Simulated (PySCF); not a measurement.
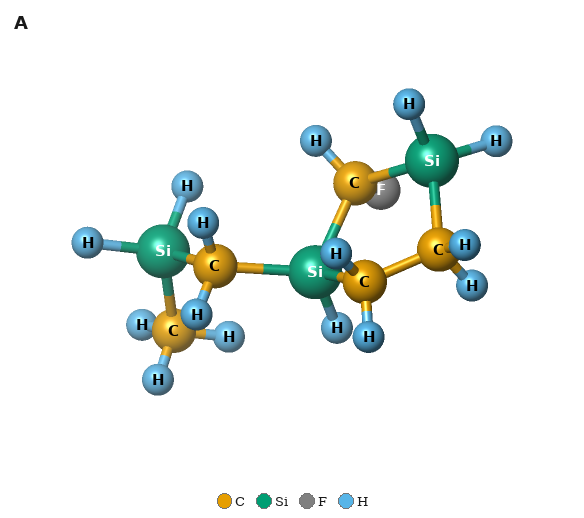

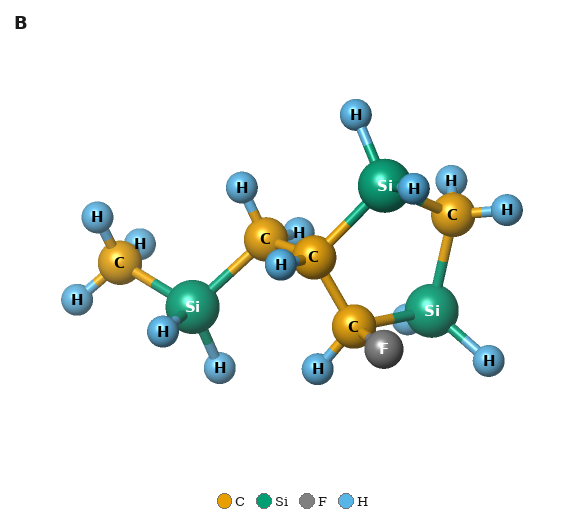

2 stationary structures of one formula. Geometries: GFN2-xTB. Electronic energies: PBE0/pcSseg-1 (PySCF 2.14.0), without zero-point energy. No frequency run is at hand to confirm each as a minimum. Each is one conformer, not always the lowest.

How are they related?

They are constitutional isomers of C5H15FSi3: A `C[SiH2]C[Si@@H]1CC[SiH2][C@H]1F`, B `C[SiH2]C[C@@H]1[SiH2]C[SiH2][C@H]1F`.

Which structure is the most stable?

A is lowest; B lies 0.168 eV above it.

The geometry is semi-empirical. Around Si such bond lengths and angles can be off by a tenth of an ångström or more and by several degrees, and values that hang on the shape move with them.

Time and hardware: of two timed runs behind this (PBE0/pcSseg-1 NMR shielding; inputs of 24 atoms), the shorter needed 1.9 min of wall time and the longer 2 min, on one thread of Arm Neoverse N1. The hosts were shared, so the times are rough.
